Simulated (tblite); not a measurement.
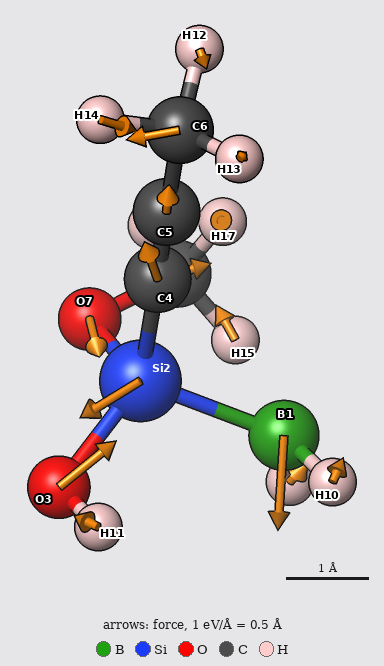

Starting geometry of C₄H₉BO₂Si with the computed forces as orange arrows. The picture is a ball-and-stick view, seen from a free direction.

Theory: GFN2-xTB geometry optimisation, gas phase in tblite. 

**Is this structure relaxed? If not, where do the atoms go?**

It isn't relaxed: the largest force vector, on the B atom, is 2.38 eV/Å. The final displacements have little in common with the starting forces (cosine between the two patterns 0.28). After 136 geometry steps the energy has fallen by 1.239 eV. The largest move after the best rigid fit is that of an H atom, 1.60 Å. Largest moves by element: H 1.60 Å, B 0.62 Å, O 0.47 Å, Si 0.42 Å, C 0.30 Å. Near-neighbour distances that change, for instance: O–Si 1.730 → 1.634 Å, O–Si 1.715 → 1.653 Å, C–Si 1.826 → 1.875 Å, C–H 1.136 → 1.090 Å. Bond angles that change, for instance: Si–O–C 107.0° → 127.0°, Si–O–H 108.1° → 119.5°, O–Si–O 112.2° → 101.8°. Among other motions, groups turn about O–Si by about 145°, O–Si by about 25°. Cost: 1.7 s on 1 thread of AMD EPYC 7R43 64-Core Processor, with other jobs on the host.
